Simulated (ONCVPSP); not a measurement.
Pseudopotential generation for Os

- system: osmium (Os, Z = 76), core [Xe], reference valence 4f13 5d7 6s2, valence charge 22.
- method: ONCV potential, LDA (Perdew-Wang 92), scalar-relativistic, made with ONCVPSP 4.0.1

### Key numbers

- outcome: generated, with a ghost state
- cutoffs needed: 115 Ha and 127 Ha (the cutoffs at which the residual kinetic energy of the hardest occupied pseudo-wave falls to 1 and 0.1 mHa per electron)
- ghost test: GHOST(-) flagged for s at -271.6 eV, s at -144.6 eV, p at -114.7 eV, p at -34.5 eV; GHOST(+) flagged for d at 266.2 eV (flags above 300 eV left out)
- largest excitation error: -999 meV (all-electron minus pseudo) for 4f14 5d6 6s0, out of 4 test configurations
- range over which the phases arctan(r R′/R) at the test radius agree within 0.05 rad (a looser test near the poles than one of phase shifts): s: between about -3.5 and 2.8 Ha; p: between about -0.9 and 4.8 Ha; d: over the whole range computed; f: between about -2.6 and -1.3 Ha
- hardware: 1 CPU thread, shared host
- wall time: 4.9 s

### Notes

The potential has a bound ghost state, so it can't be used as it stands. An excitation error of 999 meV in its own tests makes this a poorly transferable potential.

### Input file
```
# ATOM AND REFERENCE CONFIGURATION
# atsym  z   nc   nv     iexc    psfile
  Os 76.00   11    3  -001012      upf
#
#   n    l    f
    1    0    2.00
    2    0    2.00
    2    1    6.00
    3    0    2.00
    3    1    6.00
    3    2   10.00
    4    0    2.00
    4    1    6.00
    4    2   10.00
    5    0    2.00
    5    1    6.00
    4    3   13.00
    5    2    7.00
    6    0    2.00
#
# PSEUDOPOTENTIAL AND OPTIMIZATION
# lmax
    3
#
#   l,   rc,      ep,       ncon, nbas, qcut
    0    2.50    0.00    4    8    2.30
    1    2.20    0.18    4    9    3.30
    2    1.45    0.00    4    7    7.90
    3    1.05    0.00    4    9   15.90
#
# LOCAL POTENTIAL
# lloc, lpopt,  rc(5),   dvloc0
    3    5    1.05    0.00
#
# VANDERBILT-KLEINMAN-BYLANDER PROJECTORs
# l, nproj, debl
    0    3    0.50
    1    2    1.60
    2    2    1.60
    3    0    1.60
#
# MODEL CORE CHARGE
# icmod, fcfact, rcfact
    0    0.00    0.00
#
# LOG DERIVATIVE ANALYSIS
# epsh1, epsh2, depsh
   -4.00    5.00    0.02
#
# OUTPUT GRID
# rlmax, drl
    6.00    0.01
#
# TEST CONFIGURATIONS
# ncnf
    4
# nvcnf
#   n    l    f
    3
    4    3   14.00
    5    2    6.00
    6    0    2.00
#
    3
    4    3   14.00
    5    2    6.00
    6    0    1.00
#
    3
    4    3   14.00
    5    2    6.00
    6    0    0.00
#
    4
    4    3   14.00
    5    2    5.00
    6    0    2.00
    6    1    1.00
#
```

Run as:
```bash
oncvpsp.x < Os.dat > Os.out
```

### Output (extracts)
```
ONCVPSP  (Optimized Norm-Conservinng Vanderbilt PSeudopotential)
scalar-relativistic version 4.0.1

#   n    l    f        energy (Ha)
    1    0    2.00    -2.7132219E+03
    2    0    2.00    -4.7293868E+02
    2    1    6.00    -4.1199394E+02
    3    0    2.00    -1.1043369E+02
    3    1    6.00    -9.2543426E+01
    3    2   10.00    -7.2526807E+01
    4    0    2.00    -2.3606914E+01
    4    1    6.00    -1.7721849E+01
    4    2   10.00    -1.0419133E+01
    5    0    2.00    -3.5219849E+00
    5    1    6.00    -1.9821381E+00
    4    3   13.00    -2.2917027E+00
    5    2    7.00    -2.7506637E-01
    6    0    2.00    -2.3722614E-01

Reference configufation results
  iterations    27
  all-electron total energy (Ha)   -1.72421652D+04

Begin loop to  construct optimized pseudo wave functions
and semi-local pseudopoentials for all angular momenta

   Wellstate for l =  0  n =  7
     eigenvalue =   0.2628
     asymptotic potential =   0.7628
     half-point radius =  6.7766

   Wellstate for l =  0  n =  8
     eigenvalue =   0.7628
     asymptotic potential =   1.2628
     half-point radius =  7.0822

Calculating optimized projector #   1

 for l=   0

    Fraction of norm inside rc  0.388034
    Optimizing pswf for qcut=   2.29 a_B^-1,  ecut=   2.63 Ha
    Residual kinetic energy error=  6.66D-03 Ha

    Energy error per electron        Cutoff
         Ha          eV             Ha
         0.01000     0.27211        2.32
         0.00100     0.02721       11.94
         0.00010     0.00272       25.83
         0.00001     0.00027       30.57

Calculating optimized projector #   2

 for l=   0

    Fraction of norm inside rc  0.166047
    Optimizing pswf for qcut=   2.29 a_B^-1,  ecut=   2.63 Ha
    Residual kinetic energy error=  7.17D-03 Ha

    Energy error per electron        Cutoff
         Ha          eV             Ha
         0.01000     0.27211        2.38
         0.00100     0.02721        6.71
         0.00010     0.00272       23.98
         0.00001     0.00027       38.13

Calculating optimized projector #   3

 for l=   0

    Fraction of norm inside rc  0.114508
    Optimizing pswf for qcut=   2.29 a_B^-1,  ecut=   2.63 Ha
    Residual kinetic energy error=  1.52D-02 Ha

    Energy error per electron        Cutoff
         Ha          eV             Ha
         0.01000     0.27211        2.83
         0.00100     0.02721        7.24
         0.00010     0.00272       21.11
         0.00001     0.00027       37.18

   Wellstate for l =  1  n =  6
     eigenvalue =   0.1800
     asymptotic potential =   0.6800
     half-point radius =  3.5284

   Wellstate for l =  1  n =  7
     eigenvalue =   1.7800
     asymptotic potential =   2.2800
     half-point radius =  3.4748

Calculating optimized projector #   1

 for l=   1

    Fraction of norm inside rc  0.211103
    Optimizing pswf for qcut=   3.30 a_B^-1,  ecut=   5.45 Ha
    Residual kinetic energy error=  4.15D-03 Ha

    Energy error per electron        Cutoff
         Ha          eV             Ha
         0.01000     0.27211        2.67
         0.00100     0.02721       35.44
         0.00010     0.00272       56.53
         0.00001     0.00027       75.68

Calculating optimized projector #   2

 for l=   1

    Fraction of norm inside rc  0.258081
    Optimizing pswf for qcut=   3.30 a_B^-1,  ecut=   5.45 Ha
    Residual kinetic energy error=  9.26D-02 Ha

    Energy error per electron        Cutoff
         Ha          eV             Ha
         0.01000     0.27211        8.61
         0.00100     0.02721       45.31
         0.00010     0.00272       71.89
         0.00001     0.00027       92.30

   Wellstate for l =  2  n =  6
     eigenvalue =   1.3249
     asymptotic potential =   1.8249
     half-point radius =  2.9575

Calculating optimized projector #   1

 for l=   2

    Fraction of norm inside rc  0.415569
    Optimizing pswf for qcut=   7.90 a_B^-1,  ecut=  31.21 Ha
    Residual kinetic energy error=  2.06D-05 Ha

    Energy error per electron        Cutoff
         Ha          eV             Ha
         0.01000     0.27211       13.37
         0.00100     0.02721       16.99
         0.00010     0.00272       20.47
         0.00001     0.00027       46.67

Calculating optimized projector #   2

 for l=   2

    Fraction of norm inside rc  0.162407
    Optimizing pswf for qcut=   7.90 a_B^-1,  ecut=  31.21 Ha
    Residual kinetic energy error=  1.75D-05 Ha

    Energy error per electron        Cutoff
         Ha          eV             Ha
         0.01000     0.27211       13.77
         0.00100     0.02721       17.68
         0.00010     0.00272       20.90
         0.00001     0.00027       43.20

Calculating optimized projector #   1

 for l=   3

    Fraction of norm inside rc  0.954637
    Optimizing pswf for qcut=  15.89 a_B^-1,  ecut= 126.26 Ha
    Residual kinetic energy error=  9.68D-05 Ha

    Energy error per electron        Cutoff
         Ha          eV             Ha
         0.01000     0.27211      104.20
         0.00100     0.02721      115.12
         0.00010     0.00272      127.05
         0.00001     0.00027      318.41

Construct Vanderbilt / Kleinmman-Bylander projectors

B matrix Hermiticity error, ll=   0
   1   2    2.4017E-05
   1   3   -4.7252E-05
   2   3    1.8475E-05

  Orthonormal projector coefficients  3.1346E+02  1.3365E+01  9.2531E-01

B matrix Hermiticity error, ll=   1
   1   2    1.3847E-04

  Orthonormal projector coefficients  3.9393E+01  2.7954E+00

B matrix Hermiticity error, ll=   2
   1   2    2.3459E-04

  Orthonormal projector coefficients  3.6240E+01  6.8277E+00

Pseudoatom total energy -238.755440

Diagnostic tests using Vanderbilt-Kleinman-Bylander pseudopotentials
  1 or more projectors used as specified by nproj input data

   l    rcore       rmatch      e in        delta e   norm test  slope test

   0   2.5039116   2.5799358  -0.2372261  -0.0000007   1.0000302   1.0000450
   0   2.5039116   2.5799358   0.2627738   0.0000005   1.0001100   1.0001100
   0   2.5039116   2.5799358   0.7627738   0.0000002   1.0001570   1.0001570

   1   2.2083169   2.2753662   0.1800000   0.0000054   1.0002194   1.0002194
run_diag: lschvkbbe ERROR   2   2   1  60  1.78000001E+00  1.55200000E+00
   1   2.2083169   2.2753662   1.7800000  -0.2280000   0.0293965   0.0425143

   2   1.4527897   1.4968995  -0.2750664   0.0000097   1.0001051   1.0001468
   2   1.4527897   1.4968995   1.3249336   0.0000262   1.0003176   1.0003176

   3   1.0517482   1.0836816  -2.2917027  -0.0000111   0.9999828   1.0000252

 Testing for bound ghosts
   n   l    E NL Schr. Eq   E Basis Diag.   E Cutoff

       0                       -9.979491     55.37  WARNING - GHOST(-)
       0                       -5.313456     55.37  WARNING - GHOST(-)
   1   0       -0.237227       -0.235216     55.37

       1                       -4.214522     80.36  WARNING - GHOST(-)
       1                       -1.268741     80.36  WARNING - GHOST(-)
   2   1       -0.049646       -0.012626     80.36

   3   2       -0.275057       -0.263154    121.89

 Testing for highly-localized positive-energy ghosts
       l    <radius>/rc     E Basis Diag.   E Cutoff

       0        0.345674      302.978083     55.37  WARNING - GHOST(+)

       2        0.499952        9.782820    121.89  WARNING - GHOST(+)

Test configuration 0

   n   l     f        eae           eps        diff
   1   0  2.0000-2713.22190904
   2   0  2.0000 -472.93868102
   2   1  6.0000 -411.99394487
   3   0  2.0000 -110.43368845
   3   1  6.0000  -92.54342630
   3   2 10.0000  -72.52680707
   4   0  2.0000  -23.60691433
   4   1  6.0000  -17.72184908
   4   2 10.0000  -10.41913307
   5   0  2.0000   -3.52198485
   5   1  6.0000   -1.98213808
   4   3 13.0000   -2.29170270   -2.29171382   -1.11D-05
   5   2  7.0000   -0.27506637   -0.27505670    9.67D-06
   6   0  2.0000   -0.23722614   -0.23722688   -7.39D-07

    Total energies and differences
      AE_ref= -1.72421652D+04  AE_tst= -1.72421652D+04  dif=  0.00D+00
      PS_ref= -2.38755440D+02  PS_tst= -2.38755440D+02  dif=  2.84D-14
      PSP excitation error= -2.84D-14

Test configuration 1

   n   l     f        eae           eps        diff
   1   0  2.0000-2712.82878198
   2   0  2.0000 -472.50988726
   2   1  6.0000 -411.57039579
   3   0  2.0000 -109.94364875
   3   1  6.0000  -92.05456126
   3   2 10.0000  -72.04357728
   4   0  2.0000  -23.17690974
   4   1  6.0000  -17.30762397
   4   2 10.0000  -10.02232734
   5   0  2.0000   -3.37497359
   5   1  6.0000   -1.87622392
   4   3 14.0000   -1.92181420   -1.86916039    5.27D-02
   5   2  6.0000   -0.23746054   -0.22743040    1.00D-02
   6   0  2.0000   -0.23442202   -0.24042266   -6.00D-03

    Total energies and differences
      AE_ref= -1.72421652D+04  AE_tst= -1.72440166D+04  dif= -1.85D+00
      PS_ref= -2.38755440D+02  PS_tst= -2.40584570D+02  dif= -1.83D+00
      PSP excitation error= -2.23D-02

Test configuration 2

   n   l     f        eae           eps        diff
   1   0  2.0000-2713.12850269
   2   0  2.0000 -472.80742472
   2   1  6.0000 -411.86800208
   3   0  2.0000 -110.24155957
   3   1  6.0000  -92.35247278
   3   2 10.0000  -72.34130624
   4   0  2.0000  -23.47499715
   4   1  6.0000  -17.60569428
   4   2 10.0000  -10.32031533
   5   0  2.0000   -3.67327434
   5   1  6.0000   -2.17515328
   4   3 14.0000   -2.21979924   -2.15945757    6.03D-02
   5   2  6.0000   -0.52925839   -0.51827008    1.10D-02
   6   0  1.0000   -0.49491513   -0.50207046   -7.16D-03

    Total energies and differences
      AE_ref= -1.72421652D+04  AE_tst= -1.72436544D+04  dif= -1.49D+00
      PS_ref= -2.38755440D+02  PS_tst= -2.40215616D+02  dif= -1.46D+00
      PSP excitation error= -2.91D-02

Test configuration 3

   n   l     f        eae           eps        diff
   1   0  2.0000-2713.46823949
   2   0  2.0000 -473.14418471
   2   1  6.0000 -412.20486468
   3   0  2.0000 -110.57849465
   3   1  6.0000  -92.68940984
   3   2 10.0000  -72.67804517
   4   0  2.0000  -23.81202933
   4   1  6.0000  -17.94269412
   4   2 10.0000  -10.65718904
   5   0  2.0000   -4.00949116
   5   1  6.0000   -2.51123760
   4   3 14.0000   -2.55653348   -2.48664580    6.99D-02
   5   2  6.0000   -0.85362412   -0.84072104    1.29D-02

    Total energies and differences
      AE_ref= -1.72421652D+04  AE_tst= -1.72430195D+04  dif= -8.54D-01
      PS_ref= -2.38755440D+02  PS_tst= -2.39573112D+02  dif= -8.18D-01
      PSP excitation error= -3.67D-02

Test configuration 4

   n   l     f        eae           eps        diff
   1   0  2.0000-2712.99426894
   2   0  2.0000 -472.67900999
   2   1  6.0000 -411.73935021
   3   0  2.0000 -110.11135635
   3   1  6.0000  -92.22225880
   3   2 10.0000  -72.21171922
   4   0  2.0000  -23.34422114
   4   1  6.0000  -17.47496277
   4   2 10.0000  -10.18977630
   5   0  2.0000   -3.53761649
   5   1  6.0000   -2.03225420
   4   3 14.0000   -2.08876120   -2.04708926    4.17D-02
   5   2  5.0000   -0.36174210   -0.34752802    1.42D-02
   6   0  2.0000   -0.30534792   -0.30846771   -3.12D-03
   6   1  1.0000   -0.09402204   -0.09564488   -1.62D-03

    Total energies and differences
      AE_ref= -1.72421652D+04  AE_tst= -1.72437904D+04  dif= -1.63D+00
      PS_ref= -2.38755440D+02  PS_tst= -2.40373001D+02  dif= -1.62D+00
      PSP excitation error= -7.71D-03
```

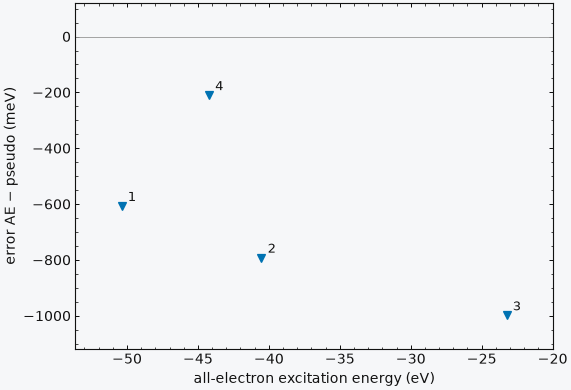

Figure 1. Errors, all-electron minus pseudo, of the energies of valence configurations relative to the unpolarised reference 4f13 5d7 6s2. Points: 1 = 4f14 5d6 6s2; 2 = 4f14 5d6 6s1; 3 = 4f14 5d6 6s0; 4 = 4f14 5d5 6s2 6p1.

- Worst configuration: 4f14 5d6 6s0 (charge +2): the error is -999 meV on an all-electron energy of -23.25 eV relative to the reference, or 4.3 %.
- Errors in meV: 4f14 5d6 6s2: -607; 4f14 5d6 6s1: -792; 4f14 5d6 6s0: -999; 4f14 5d5 6s2 6p1: -210. The potential isn't sound: its ghost test gives GHOST(-) flagged for s at -271.6 eV, s at -144.6 eV, p at -114.7 eV, p at -34.5 eV; GHOST(+) flagged for d at 266.2 eV (flags above 300 eV left out).

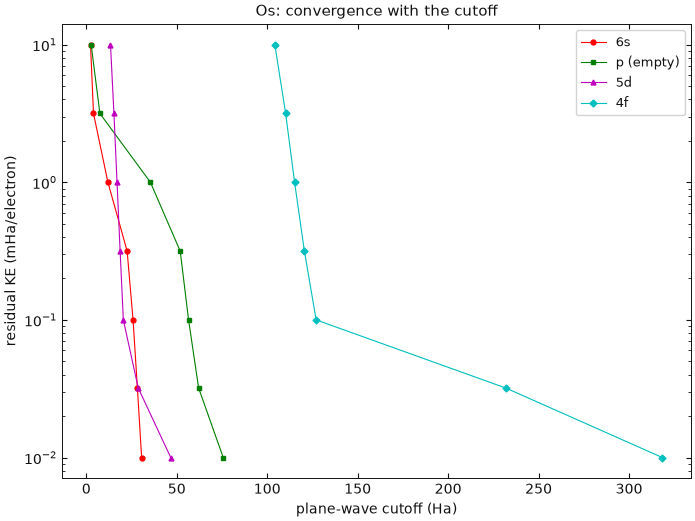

Figure 2. Residual kinetic energy of the pseudo-waves (the first of each channel, and further valence shells) beyond the plane-wave cutoff, as the generator prints it.

- Hardest wave at 1 mHa per electron: 4f, with rc = 1.05 bohr and qcut = 15.9 1/bohr. The optimisation minimises, but can't always remove, the kinetic energy above qcut²/2 = 126.4 Ha, and a larger rc would as a rule soften the wave at some cost in transferability.
- Cutoffs for 1 mHa per electron: 4f: 115 Ha; p (empty): 35 Ha; 5d: 17 Ha; 6s: 12 Ha.
- Cutoffs for the occupied states: 115 Ha for 1 mHa and 127 Ha for 0.1 mHa per electron. The first is set by 4f.

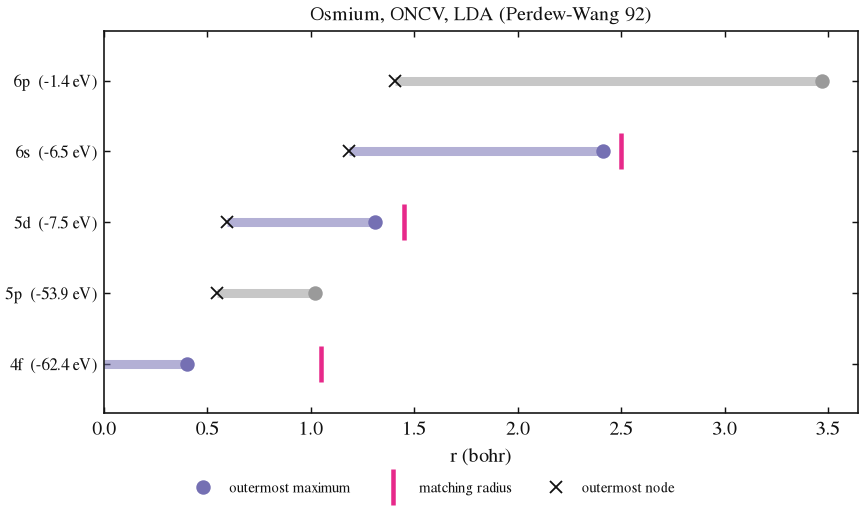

Figure 3. Outer shells of the all-electron reference atom: each bar runs from the outermost node (or the nucleus) to the outermost maximum of u(r); the tick is the radius chosen for the pseudo-wave. Shells without a tick have no pseudo-wave of their own. Levels, nodes and maxima are from ld1.x, scalar-relativistic.

- Radii against the shells: 4f: 1.05 bohr, outside the maximum; 5d: 1.45 bohr, outside the maximum; 6s: 2.50 bohr, outside the maximum.

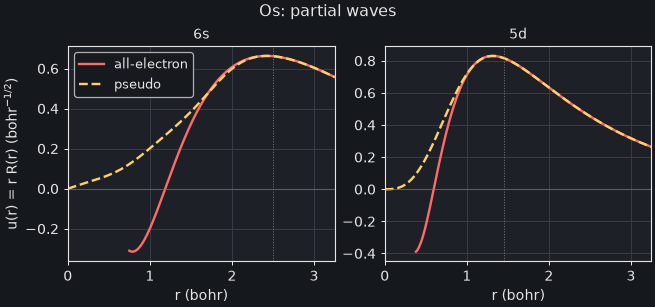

Figure 4. Pseudo-waves (dashed) against the all-electron radial functions (solid). Dotted lines mark the matching radii. The innermost oscillations of some all-electron curves aren't drawn. Pseudo-waves: 6s has no node; 5d has no node.

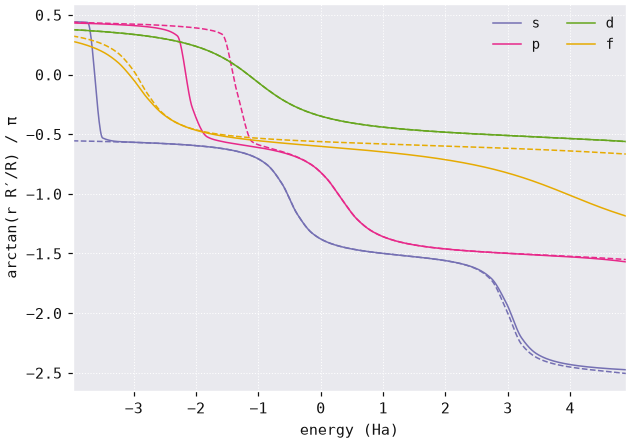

Figure 5. Unwrapped phase arctan(r R′/R) in units of π against energy, all-electron (solid) and pseudo (dashed); the pseudo phase is matched to the all-electron one at the reference energy. Here R(r) is the radial function. A near-vertical step is a level narrower than the spacing of the points behind the curves.

- Range over which the phases agree within 0.05 rad: s: between about -3.5 and 2.8 Ha; p: between about -0.9 and 4.8 Ha; d: over the whole range drawn; f: between about -2.6 and -1.3 Ha.
- Ghost states: Going away from the reference energies, the phases part by more than π/2 in: s at about -3.6 Ha (below its reference energy, pseudo phase lower, at the 5s core level, which only the all-electron atom has); p at about -1.4 Ha (below its reference energy, pseudo phase higher, at the flagged ghost); f at about 4.8 Ha (above its reference energy, pseudo phase higher). Such a step is either a state that only one of the two atoms has or an ordinary level shifted in energy. The separate test gives: GHOST(-) flagged for s at -271.6 eV, s at -144.6 eV, p at -114.7 eV, p at -34.5 eV; GHOST(+) flagged for d at 266.2 eV (flags above 300 eV left out). The other bound ghosts lie below the range of the plot.
